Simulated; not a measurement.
Molecular dynamics of CH4F2 (part 1 of 4)

CH4F2, computed with RKS B3LYP-D4/def2-SVP.

It belongs to a series of runs on one base structure; here: dynamics from the start. Figures and captions count atoms from 1; the log counts them from 0 in places.

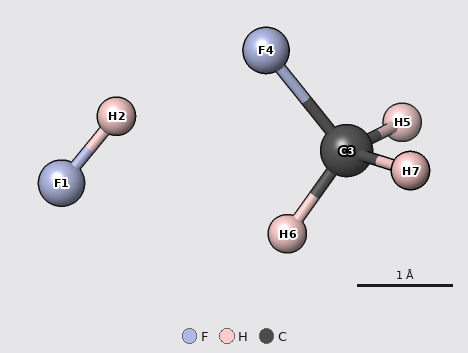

Figure 1. The starting structure (ball-and-stick view, seen at a tilt; atoms are numbered from 1 in the order of the input). Bond lengths as drawn: C–F 1.40 Å, C–H 1.10 Å and F–H 0.93 Å.

### The input
```yaml
crystal:
  periodic: [false, false, false]
  atoms:
    - { symbol: F, position_ang: [-0.445517, -0.314972, -2.16198] }
    - { symbol: H, position_ang: [0.184607, 0.135683, -1.638877] }
    - { symbol: C, position_ang: [0.009244, 0.005304, 0.807219] }
    - { symbol: F, position_ang: [0.860202, 0.615676, -0.119129] }
    - { symbol: H, position_ang: [0.593863, -0.708553, 1.406794] }
    - { symbol: H, position_ang: [-0.781328, -0.515416, 0.249366] }
    - { symbol: H, position_ang: [-0.42107, 0.782379, 1.456606] }
basis:
  gaussian: { orbitals: def2-SVP }
hamiltonian:
  xc: b3lyp
  dispersion: d4
md:
  timestep: 0.5
  n_steps: 250
  ensemble: nvt_nose_hoover
  temperature: 300.0
  initial_velocities: maxwell_boltzmann
  seed: 435722
  temperature_schedule:
    - { n_steps: 62, end_temperature: 300.0 }
    - { n_steps: 188, end_temperature: 600.0 }
```

Launch command:
```bash
dft run input.yaml --threads 1 --pin off --max-ram 2048MiB --backend cpu --events-out ev --progress --plain --runs-dir out
```

### What the program printed
```
Engine: dft, aarch64-unknown-linux-gnu
Functional definition: B3LYP
  parameter a0 = 0.2
  parameter ax = 0.72
  parameter ac = 0.81
  exchange = (1 - a0 - ax)*slater_x + ax*b88_x + a0*exact_x
  correlation = (1 - ac)*vwn_rpa_c + ac*lyp_c
663 factors; integrals over basis functions are off by at most 3.0e-4 eV
mean field evaluation 1: about -6527.9230 eV, gradient 4.0e1 eV
mean field evaluation 2: about -6527.2227 eV, gradient 4.7e1 eV
mean field evaluation 4: about -6530.7043 eV, gradient 1.2e0 eV
mean field evaluation 8: about -6530.7091 eV, gradient 1.3e-2 eV
mean field -6530.70914242 eV, -239.9991343103 hartree, gradient 3.4e-5 eV, S^2 0.000000; 0 other end points of the search recorded, 0 dependent functions left out
the calculation of the forces begins
reference -6530.70930630 eV, -239.9991403329 hartree; 14, 14 occupied and 48, 48 virtual orbitals, 663 factors
md step     0: t =     0.00 fs  T =   300.0 K (target 300.0 K)  F+E_penalty+E_count = -6530.78928378 eV  E_kin = 0.193890 eV  conserved = -6530.59539378 eV  (22 SCF iters)
these checks for a lower state are left out or cut short: starts, cluster_reference, orbital_swaps, neighbouring_geometries, increment
663 factors; integrals over basis functions are off by at most 3.2e-4 eV
mean field evaluation 16: about -6530.7040 eV, gradient 4.7e-2 eV
mean field -6530.70398586 eV, -239.9989448103 hartree, gradient 5.0e-5 eV, S^2 0.000000; 0 other end points of the search recorded, 0 dependent functions left out
the calculation of the forces begins
reference -6530.70414958 eV, -239.9989508267 hartree; 14, 14 occupied and 48, 48 virtual orbitals, 663 factors
md step     1: t =     0.50 fs  T =   292.3 K (target 300.0 K)  F+E_penalty+E_count = -6530.78416338 eV  E_kin = 0.188894 eV  conserved = -6530.59526905 eV  (25 SCF iters)
[... from here on the SCF iterations and repeated set-up lines of each step are left out, up to the last step ...]
md step     2: t =     1.00 fs  T =   271.2 K (target 300.0 K)  F+E_penalty+E_count = -6530.77030158 eV  E_kin = 0.175287 eV  conserved = -6530.59501478 eV  (24 SCF iters)
md step     3: t =     1.50 fs  T =   242.7 K (target 300.0 K)  F+E_penalty+E_count = -6530.75159208 eV  E_kin = 0.156857 eV  conserved = -6530.59473656 eV  (24 SCF iters)
md step     4: t =     2.00 fs  T =   213.3 K (target 300.0 K)  F+E_penalty+E_count = -6530.73237396 eV  E_kin = 0.137854 eV  conserved = -6530.59452375 eV  (25 SCF iters)
md step     5: t =     2.50 fs  T =   188.1 K (target 300.0 K)  F+E_penalty+E_count = -6530.71599857 eV  E_kin = 0.121576 eV  conserved = -6530.59442987 eV  (24 SCF iters)
md step     6: t =     3.00 fs  T =   169.4 K (target 300.0 K)  F+E_penalty+E_count = -6530.70395664 eV  E_kin = 0.109503 eV  conserved = -6530.59446697 eV  (25 SCF iters)
md step     7: t =     3.50 fs  T =   156.4 K (target 300.0 K)  F+E_penalty+E_count = -6530.69568561 eV  E_kin = 0.101102 eV  conserved = -6530.59460395 eV  (24 SCF iters)
md step     8: t =     4.00 fs  T =   146.0 K (target 300.0 K)  F+E_penalty+E_count = -6530.68908624 eV  E_kin = 0.094348 eV  conserved = -6530.59476834 eV  (24 SCF iters)
md step     9: t =     4.50 fs  T =   134.4 K (target 300.0 K)  F+E_penalty+E_count = -6530.68168939 eV  E_kin = 0.086868 eV  conserved = -6530.59486271 eV  (23 SCF iters)
md step    10: t =     5.00 fs  T =   119.8 K (target 300.0 K)  F+E_penalty+E_count = -6530.67217210 eV  E_kin = 0.077418 eV  conserved = -6530.59480756 eV  (23 SCF iters)
md step    11: t =     5.50 fs  T =   103.7 K (target 300.0 K)  F+E_penalty+E_count = -6530.66153268 eV  E_kin = 0.066997 eV  conserved = -6530.59460192 eV  (24 SCF iters)
md step    12: t =     6.00 fs  T =    90.9 K (target 300.0 K)  F+E_penalty+E_count = -6530.65302684 eV  E_kin = 0.058752 eV  conserved = -6530.59435362 eV  (24 SCF iters)
md step    13: t =     6.50 fs  T =    87.2 K (target 300.0 K)  F+E_penalty+E_count = -6530.65049138 eV  E_kin = 0.056364 eV  conserved = -6530.59422105 eV  (24 SCF iters)
md step    14: t =     7.00 fs  T =    95.6 K (target 300.0 K)  F+E_penalty+E_count = -6530.65596770 eV  E_kin = 0.061787 eV  conserved = -6530.59429066 eV  (23 SCF iters)
md step    15: t =     7.50 fs  T =   114.5 K (target 300.0 K)  F+E_penalty+E_count = -6530.66840874 eV  E_kin = 0.074031 eV  conserved = -6530.59450857 eV  (23 SCF iters)
md step    16: t =     8.00 fs  T =   139.1 K (target 300.0 K)  F+E_penalty+E_count = -6530.68445176 eV  E_kin = 0.089872 eV  conserved = -6530.59473958 eV  (23 SCF iters)
md step    17: t =     8.50 fs  T =   163.6 K (target 300.0 K)  F+E_penalty+E_count = -6530.70043197 eV  E_kin = 0.105749 eV  conserved = -6530.59487944 eV  (22 SCF iters)
md step    18: t =     9.00 fs  T =   184.7 K (target 300.0 K)  F+E_penalty+E_count = -6530.71400940 eV  E_kin = 0.119342 eV  conserved = -6530.59490783 eV  (23 SCF iters)
md step    19: t =     9.50 fs  T =   201.1 K (target 300.0 K)  F+E_penalty+E_count = -6530.72457004 eV  E_kin = 0.129999 eV  conserved = -6530.59486403 eV  (24 SCF iters)
md step    20: t =    10.00 fs  T =   213.9 K (target 300.0 K)  F+E_penalty+E_count = -6530.73267906 eV  E_kin = 0.138228 eV  conserved = -6530.59480202 eV  (24 SCF iters)
md step    21: t =    10.50 fs  T =   224.2 K (target 300.0 K)  F+E_penalty+E_count = -6530.73924441 eV  E_kin = 0.144894 eV  conserved = -6530.59476430 eV  (24 SCF iters)
md step    22: t =    11.00 fs  T =   232.9 K (target 300.0 K)  F+E_penalty+E_count = -6530.74482227 eV  E_kin = 0.150528 eV  conserved = -6530.59477557 eV  (24 SCF iters)
md step    23: t =    11.50 fs  T =   239.7 K (target 300.0 K)  F+E_penalty+E_count = -6530.74920557 eV  E_kin = 0.154917 eV  conserved = -6530.59484179 eV  (25 SCF iters)
md step    24: t =    12.00 fs  T =   243.0 K (target 300.0 K)  F+E_penalty+E_count = -6530.75133628 eV  E_kin = 0.157019 eV  conserved = -6530.59494582 eV  (25 SCF iters)
md step    25: t =    12.50 fs  T =   240.2 K (target 300.0 K)  F+E_penalty+E_count = -6530.74960494 eV  E_kin = 0.155267 eV  conserved = -6530.59504316 eV  (24 SCF iters)
md step    26: t =    13.00 fs  T =   229.4 K (target 300.0 K)  F+E_penalty+E_count = -6530.74257750 eV  E_kin = 0.148290 eV  conserved = -6530.59506878 eV  (24 SCF iters)
md step    27: t =    13.50 fs  T =   210.3 K (target 300.0 K)  F+E_penalty+E_count = -6530.73000115 eV  E_kin = 0.135887 eV  conserved = -6530.59496821 eV  (24 SCF iters)
md step    28: t =    14.00 fs  T =   185.3 K (target 300.0 K)  F+E_penalty+E_count = -6530.71359224 eV  E_kin = 0.119768 eV  conserved = -6530.59474665 eV  (24 SCF iters)
md step    29: t =    14.50 fs  T =   159.9 K (target 300.0 K)  F+E_penalty+E_count = -6530.69687773 eV  E_kin = 0.103362 eV  conserved = -6530.59449863 eV  (25 SCF iters)
md step    30: t =    15.00 fs  T =   139.9 K (target 300.0 K)  F+E_penalty+E_count = -6530.68371183 eV  E_kin = 0.090385 eV  conserved = -6530.59436534 eV  (25 SCF iters)
md step    31: t =    15.50 fs  T =   128.1 K (target 300.0 K)  F+E_penalty+E_count = -6530.67615489 eV  E_kin = 0.082818 eV  conserved = -6530.59442767 eV  (24 SCF iters)
md step    32: t =    16.00 fs  T =   123.5 K (target 300.0 K)  F+E_penalty+E_count = -6530.67329073 eV  E_kin = 0.079803 eV  conserved = -6530.59462974 eV  (25 SCF iters)
md step    33: t =    16.50 fs  T =   121.4 K (target 300.0 K)  F+E_penalty+E_count = -6530.67205782 eV  E_kin = 0.078430 eV  conserved = -6530.59482184 eV  (24 SCF iters)
md step    34: t =    17.00 fs  T =   117.4 K (target 300.0 K)  F+E_penalty+E_count = -6530.66948348 eV  E_kin = 0.075853 eV  conserved = -6530.59487696 eV  (24 SCF iters)
md step    35: t =    17.50 fs  T =   110.1 K (target 300.0 K)  F+E_penalty+E_count = -6530.66462734 eV  E_kin = 0.071158 eV  conserved = -6530.59476926 eV  (25 SCF iters)
md step    36: t =    18.00 fs  T =   101.9 K (target 300.0 K)  F+E_penalty+E_count = -6530.65904059 eV  E_kin = 0.065826 eV  conserved = -6530.59456606 eV  (25 SCF iters)
md step    37: t =    18.50 fs  T =    97.2 K (target 300.0 K)  F+E_penalty+E_count = -6530.65578901 eV  E_kin = 0.062819 eV  conserved = -6530.59437178 eV  (23 SCF iters)
md step    38: t =    19.00 fs  T =   100.6 K (target 300.0 K)  F+E_penalty+E_count = -6530.65785436 eV  E_kin = 0.065034 eV  conserved = -6530.59427426 eV  (25 SCF iters)
md step    39: t =    19.50 fs  T =   114.4 K (target 300.0 K)  F+E_penalty+E_count = -6530.66674797 eV  E_kin = 0.073945 eV  conserved = -6530.59431626 eV  (25 SCF iters)
md step    40: t =    20.00 fs  T =   137.6 K (target 300.0 K)  F+E_penalty+E_count = -6530.68180842 eV  E_kin = 0.088903 eV  conserved = -6530.59449149 eV  (24 SCF iters)
md step    41: t =    20.50 fs  T =   165.9 K (target 300.0 K)  F+E_penalty+E_count = -6530.70028120 eV  E_kin = 0.107203 eV  conserved = -6530.59475333 eV  (24 SCF iters)
md step    42: t =    21.00 fs  T =   193.1 K (target 300.0 K)  F+E_penalty+E_count = -6530.71806252 eV  E_kin = 0.124820 eV  conserved = -6530.59502626 eV  (22 SCF iters)
md step    43: t =    21.50 fs  T =   212.9 K (target 300.0 K)  F+E_penalty+E_count = -6530.73092197 eV  E_kin = 0.137614 eV  conserved = -6530.59521801 eV  (22 SCF iters)
md step    44: t =    22.00 fs  T =   220.9 K (target 300.0 K)  F+E_penalty+E_count = -6530.73596973 eV  E_kin = 0.142770 eV  conserved = -6530.59524503 eV  (22 SCF iters)
md step    45: t =    22.50 fs  T =   216.7 K (target 300.0 K)  F+E_penalty+E_count = -6530.73292841 eV  E_kin = 0.140034 eV  conserved = -6530.59507966 eV  (22 SCF iters)
md step    46: t =    23.00 fs  T =   204.2 K (target 300.0 K)  F+E_penalty+E_count = -6530.72447920 eV  E_kin = 0.132004 eV  conserved = -6530.59479685 eV  (24 SCF iters)
md step    47: t =    23.50 fs  T =   190.2 K (target 300.0 K)  F+E_penalty+E_count = -6530.71504001 eV  E_kin = 0.122931 eV  conserved = -6530.59455976 eV  (23 SCF iters)
md step    48: t =    24.00 fs  T =   180.0 K (target 300.0 K)  F+E_penalty+E_count = -6530.70827742 eV  E_kin = 0.116339 eV  conserved = -6530.59451321 eV  (22 SCF iters)
md step    49: t =    24.50 fs  T =   174.8 K (target 300.0 K)  F+E_penalty+E_count = -6530.70494900 eV  E_kin = 0.112980 eV  conserved = -6530.59466511 eV  (22 SCF iters)
md step    50: t =    25.00 fs  T =   171.3 K (target 300.0 K)  F+E_penalty+E_count = -6530.70277766 eV  E_kin = 0.110712 eV  conserved = -6530.59488312 eV  (23 SCF iters)
md step    51: t =    25.50 fs  T =   164.5 K (target 300.0 K)  F+E_penalty+E_count = -6530.69840577 eV  E_kin = 0.106332 eV  conserved = -6530.59501102 eV  (23 SCF iters)
md step    52: t =    26.00 fs  T =   151.4 K (target 300.0 K)  F+E_penalty+E_count = -6530.68976621 eV  E_kin = 0.097840 eV  conserved = -6530.59497807 eV  (22 SCF iters)
md step    53: t =    26.50 fs  T =   132.4 K (target 300.0 K)  F+E_penalty+E_count = -6530.67724021 eV  E_kin = 0.085584 eV  conserved = -6530.59481400 eV  (22 SCF iters)
md step    54: t =    27.00 fs  T =   111.3 K (target 300.0 K)  F+E_penalty+E_count = -6530.66328625 eV  E_kin = 0.071938 eV  conserved = -6530.59459900 eV  (24 SCF iters)
md step    55: t =    27.50 fs  T =    93.1 K (target 300.0 K)  F+E_penalty+E_count = -6530.65123127 eV  E_kin = 0.060150 eV  conserved = -6530.59441239 eV  (24 SCF iters)
md step    56: t =    28.00 fs  T =    82.2 K (target 300.0 K)  F+E_penalty+E_count = -6530.64400702 eV  E_kin = 0.053100 eV  conserved = -6530.59430962 eV  (24 SCF iters)
md step    57: t =    28.50 fs  T =    81.1 K (target 300.0 K)  F+E_penalty+E_count = -6530.64323433 eV  E_kin = 0.052386 eV  conserved = -6530.59431891 eV  (23 SCF iters)
md step    58: t =    29.00 fs  T =    89.5 K (target 300.0 K)  F+E_penalty+E_count = -6530.64875933 eV  E_kin = 0.057864 eV  conserved = -6530.59443902 eV  (24 SCF iters)
md step    59: t =    29.50 fs  T =   104.7 K (target 300.0 K)  F+E_penalty+E_count = -6530.65869606 eV  E_kin = 0.067694 eV  conserved = -6530.59463130 eV  (24 SCF iters)
md step    60: t =    30.00 fs  T =   122.2 K (target 300.0 K)  F+E_penalty+E_count = -6530.67007897 eV  E_kin = 0.078994 eV  conserved = -6530.59481694 eV  (23 SCF iters)
md step    61: t =    30.50 fs  T =   137.8 K (target 300.0 K)  F+E_penalty+E_count = -6530.68011432 eV  E_kin = 0.089065 eV  conserved = -6530.59490180 eV  (22 SCF iters)
md step    62: t =    31.00 fs  T =   149.7 K (target 300.0 K)  F+E_penalty+E_count = -6530.68759879 eV  E_kin = 0.096749 eV  conserved = -6530.59483739 eV  (22 SCF iters)
md step    63: t =    31.50 fs  T =   159.4 K (target 300.8 K)  F+E_penalty+E_count = -6530.69358181 eV  E_kin = 0.103038 eV  conserved = -6530.59467995 eV  (22 SCF iters)
md step    64: t =    32.00 fs  T =   170.5 K (target 302.4 K)  F+E_penalty+E_count = -6530.70044899 eV  E_kin = 0.110171 eV  conserved = -6530.59457538 eV  (23 SCF iters)
md step    65: t =    32.50 fs  T =   185.0 K (target 304.0 K)  F+E_penalty+E_count = -6530.70973298 eV  E_kin = 0.119563 eV  conserved = -6530.59464447 eV  (22 SCF iters)
md step    66: t =    33.00 fs  T =   201.4 K (target 305.6 K)  F+E_penalty+E_count = -6530.72034113 eV  E_kin = 0.130141 eV  conserved = -6530.59486917 eV  (23 SCF iters)
md step    67: t =    33.50 fs  T =   214.4 K (target 307.2 K)  F+E_penalty+E_count = -6530.72882322 eV  E_kin = 0.138599 eV  conserved = -6530.59510577 eV  (24 SCF iters)
md step    68: t =    34.00 fs  T =   218.8 K (target 308.8 K)  F+E_penalty+E_count = -6530.73149603 eV  E_kin = 0.141392 eV  conserved = -6530.59520836 eV  (24 SCF iters)
md step    69: t =    34.50 fs  T =   211.8 K (target 310.4 K)  F+E_penalty+E_count = -6530.72665963 eV  E_kin = 0.136860 eV  conserved = -6530.59512912 eV  (24 SCF iters)
md step    70: t =    35.00 fs  T =   195.0 K (target 312.0 K)  F+E_penalty+E_count = -6530.71540040 eV  E_kin = 0.126023 eV  conserved = -6530.59492135 eV  (24 SCF iters)
md step    71: t =    35.50 fs  T =   173.1 K (target 313.6 K)  F+E_penalty+E_count = -6530.70084635 eV  E_kin = 0.111903 eV  conserved = -6530.59468361 eV  (23 SCF iters)
md step    72: t =    36.00 fs  T =   151.8 K (target 315.2 K)  F+E_penalty+E_count = -6530.68666759 eV  E_kin = 0.098080 eV  conserved = -6530.59450494 eV  (23 SCF iters)
md step    73: t =    36.50 fs  T =   135.1 K (target 316.8 K)  F+E_penalty+E_count = -6530.67566265 eV  E_kin = 0.087299 eV  conserved = -6530.59443843 eV  (24 SCF iters)
md step    74: t =    37.00 fs  T =   124.7 K (target 318.4 K)  F+E_penalty+E_count = -6530.66889395 eV  E_kin = 0.080621 eV  conserved = -6530.59449386 eV  (23 SCF iters)
md step    75: t =    37.50 fs  T =   119.5 K (target 319.9 K)  F+E_penalty+E_count = -6530.66551840 eV  E_kin = 0.077240 eV  conserved = -6530.59463939 eV  (24 SCF iters)
md step    76: t =    38.00 fs  T =   116.0 K (target 321.5 K)  F+E_penalty+E_count = -6530.66329962 eV  E_kin = 0.074991 eV  conserved = -6530.59480715 eV  (24 SCF iters)
md step    77: t =    38.50 fs  T =   110.5 K (target 323.1 K)  F+E_penalty+E_count = -6530.65969715 eV  E_kin = 0.071423 eV  conserved = -6530.59490787 eV  (23 SCF iters)
md step    78: t =    39.00 fs  T =   100.8 K (target 324.7 K)  F+E_penalty+E_count = -6530.65326701 eV  E_kin = 0.065165 eV  conserved = -6530.59486411 eV  (24 SCF iters)
md step    79: t =    39.50 fs  T =    88.3 K (target 326.3 K)  F+E_penalty+E_count = -6530.64482695 eV  E_kin = 0.057045 eV  conserved = -6530.59466136 eV  (24 SCF iters)
md step    80: t =    40.00 fs  T =    77.7 K (target 327.9 K)  F+E_penalty+E_count = -6530.63760921 eV  E_kin = 0.050206 eV  conserved = -6530.59438668 eV  (24 SCF iters)
md step    81: t =    40.50 fs  T =    75.4 K (target 329.5 K)  F+E_penalty+E_count = -6530.63587186 eV  E_kin = 0.048752 eV  conserved = -6530.59420213 eV  (24 SCF iters)
md step    82: t =    41.00 fs  T =    85.7 K (target 331.1 K)  F+E_penalty+E_count = -6530.64244144 eV  E_kin = 0.055394 eV  conserved = -6530.59423584 eV  (24 SCF iters)
md step    83: t =    41.50 fs  T =   107.8 K (target 332.7 K)  F+E_penalty+E_count = -6530.65680363 eV  E_kin = 0.069646 eV  conserved = -6530.59447647 eV  (24 SCF iters)
md step    84: t =    42.00 fs  T =   136.1 K (target 334.3 K)  F+E_penalty+E_count = -6530.67526401 eV  E_kin = 0.087968 eV  conserved = -6530.59478176 eV  (23 SCF iters)
md step    85: t =    42.50 fs  T =   163.6 K (target 335.9 K)  F+E_penalty+E_count = -6530.69305696 eV  E_kin = 0.105757 eV  conserved = -6530.59499471 eV  (24 SCF iters)
md step    86: t =    43.00 fs  T =   185.1 K (target 337.5 K)  F+E_penalty+E_count = -6530.70673445 eV  E_kin = 0.119628 eV  conserved = -6530.59504714 eV  (24 SCF iters)
md step    87: t =    43.50 fs  T =   198.9 K (target 339.1 K)  F+E_penalty+E_count = -6530.71529393 eV  E_kin = 0.128539 eV  conserved = -6530.59496931 eV  (23 SCF iters)
md step    88: t =    44.00 fs  T =   206.5 K (target 340.7 K)  F+E_penalty+E_count = -6530.71980635 eV  E_kin = 0.133475 eV  conserved = -6530.59483797 eV  (23 SCF iters)
md step    89: t =    44.50 fs  T =   211.0 K (target 342.3 K)  F+E_penalty+E_count = -6530.72226672 eV  E_kin = 0.136353 eV  conserved = -6530.59472468 eV  (24 SCF iters)
md step    90: t =    45.00 fs  T =   214.9 K (target 343.9 K)  F+E_penalty+E_count = -6530.72445212 eV  E_kin = 0.138903 eV  conserved = -6530.59467458 eV  (22 SCF iters)
md step    91: t =    45.50 fs  T =   219.6 K (target 345.5 K)  F+E_penalty+E_count = -6530.72716565 eV  E_kin = 0.141908 eV  conserved = -6530.59470580 eV  (25 SCF iters)
md step    92: t =    46.00 fs  T =   224.2 K (target 347.1 K)  F+E_penalty+E_count = -6530.72992439 eV  E_kin = 0.144895 eV  conserved = -6530.59481104 eV  (25 SCF iters)
md step    93: t =    46.50 fs  T =   226.3 K (target 348.7 K)  F+E_penalty+E_count = -6530.73108380 eV  E_kin = 0.146253 eV  conserved = -6530.59495450 eV  (24 SCF iters)
md step    94: t =    47.00 fs  T =   222.6 K (target 350.3 K)  F+E_penalty+E_count = -6530.72844171 eV  E_kin = 0.143840 eV  conserved = -6530.59506884 eV  (24 SCF iters)
md step    95: t =    47.50 fs  T =   210.5 K (target 351.9 K)  F+E_penalty+E_count = -6530.72032008 eV  E_kin = 0.136050 eV  conserved = -6530.59507206 eV  (24 SCF iters)
md step    96: t =    48.00 fs  T =   190.3 K (target 353.5 K)  F+E_penalty+E_count = -6530.70681592 eV  E_kin = 0.123015 eV  conserved = -6530.59491631 eV  (22 SCF iters)
md step    97: t =    48.50 fs  T =   165.9 K (target 355.1 K)  F+E_penalty+E_count = -6530.69046158 eV  E_kin = 0.107211 eV  conserved = -6530.59464727 eV  (22 SCF iters)
md step    98: t =    49.00 fs  T =   143.4 K (target 356.6 K)  F+E_penalty+E_count = -6530.67544903 eV  E_kin = 0.092684 eV  conserved = -6530.59440964 eV  (22 SCF iters)
md step    99: t =    49.50 fs  T =   128.3 K (target 358.2 K)  F+E_penalty+E_count = -6530.66542729 eV  E_kin = 0.082942 eV  conserved = -6530.59435083 eV  (23 SCF iters)
md step   100: t =    50.00 fs  T =   122.1 K (target 359.8 K)  F+E_penalty+E_count = -6530.66131843 eV  E_kin = 0.078897 eV  conserved = -6530.59449268 eV  (23 SCF iters)
md step   101: t =    50.50 fs  T =   121.5 K (target 361.4 K)  F+E_penalty+E_count = -6530.66099217 eV  E_kin = 0.078557 eV  conserved = -6530.59471015 eV  (23 SCF iters)
md step   102: t =    51.00 fs  T =   121.8 K (target 363.0 K)  F+E_penalty+E_count = -6530.66110475 eV  E_kin = 0.078744 eV  conserved = -6530.59484274 eV  (23 SCF iters)
md step   103: t =    51.50 fs  T =   119.8 K (target 364.6 K)  F+E_penalty+E_count = -6530.65951871 eV  E_kin = 0.077395 eV  conserved = -6530.59481331 eV  (24 SCF iters)
md step   104: t =    52.00 fs  T =   115.7 K (target 366.2 K)  F+E_penalty+E_count = -6530.65655002 eV  E_kin = 0.074794 eV  conserved = -6530.59465174 eV  (23 SCF iters)
md step   105: t =    52.50 fs  T =   113.3 K (target 367.8 K)  F+E_penalty+E_count = -6530.65459357 eV  E_kin = 0.073245 eV  conserved = -6530.59444729 eV  (23 SCF iters)
md step   106: t =    53.00 fs  T =   117.3 K (target 369.4 K)  F+E_penalty+E_count = -6530.65677418 eV  E_kin = 0.075785 eV  conserved = -6530.59429499 eV  (24 SCF iters)
md step   107: t =    53.50 fs  T =   131.1 K (target 371.0 K)  F+E_penalty+E_count = -6530.66544278 eV  E_kin = 0.084709 eV  conserved = -6530.59426539 eV  (23 SCF iters)
md step   108: t =    54.00 fs  T =   155.4 K (target 372.6 K)  F+E_penalty+E_count = -6530.68103684 eV  E_kin = 0.100444 eV  conserved = -6530.59438957 eV  (23 SCF iters)
md step   109: t =    54.50 fs  T =   187.3 K (target 374.2 K)  F+E_penalty+E_count = -6530.70158181 eV  E_kin = 0.121050 eV  conserved = -6530.59464879 eV  (24 SCF iters)
md step   110: t =    55.00 fs  T =   220.5 K (target 375.8 K)  F+E_penalty+E_count = -6530.72300408 eV  E_kin = 0.142536 eV  conserved = -6530.59497043 eV  (24 SCF iters)
```

The B3LYP-D4/def2-SVP dynamics run behind this (7 atoms in its input) took 4.3 min of wall time on one thread of Arm Neoverse V2. The host was shared, and the program was a development build.
